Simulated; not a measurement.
# Transmission over the surface Brillouin zone: Σ11(113) grain boundary in fcc Pt with Zr (substitutional)

Electrons pass Σ11(113) grain boundary in fcc Pt with Zr (substitutional) along the stacking direction (PBE). Each point is one wave vector in the plane, which is kept on the way through; one spin is counted, at the Fermi level. The mesh has 24 × 24 points. Spin–orbit coupling is left out. The cell repeats in the plane, so there is one such atom to every 13 Å².

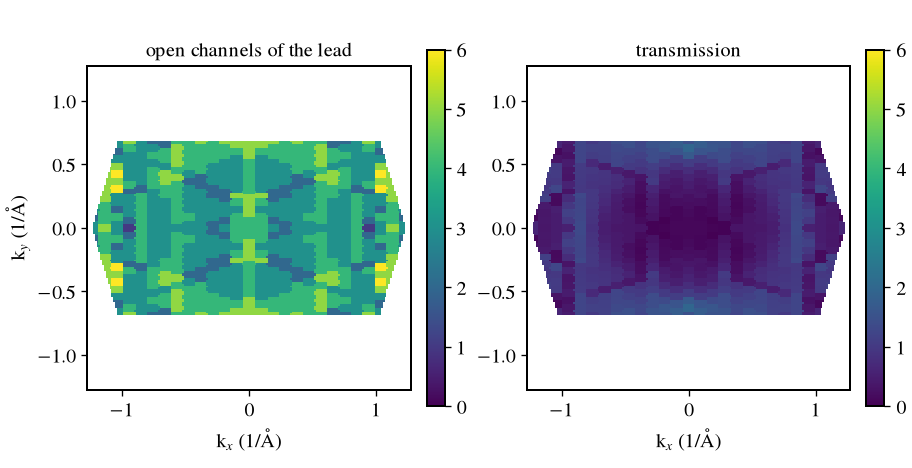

Averaged over the zone the lead offers 3.50 channels a cell and 0.72 passes, 21 %.

Unless a measurement is named, the values are calculated.

Cost of the run (SCF and transmission, PBE, ZrPt37, 38 atoms, k-mesh 10×10×1, cutoff 420 eV): 21 min of wall time on 4 threads of Arm Neoverse V1, shared host.
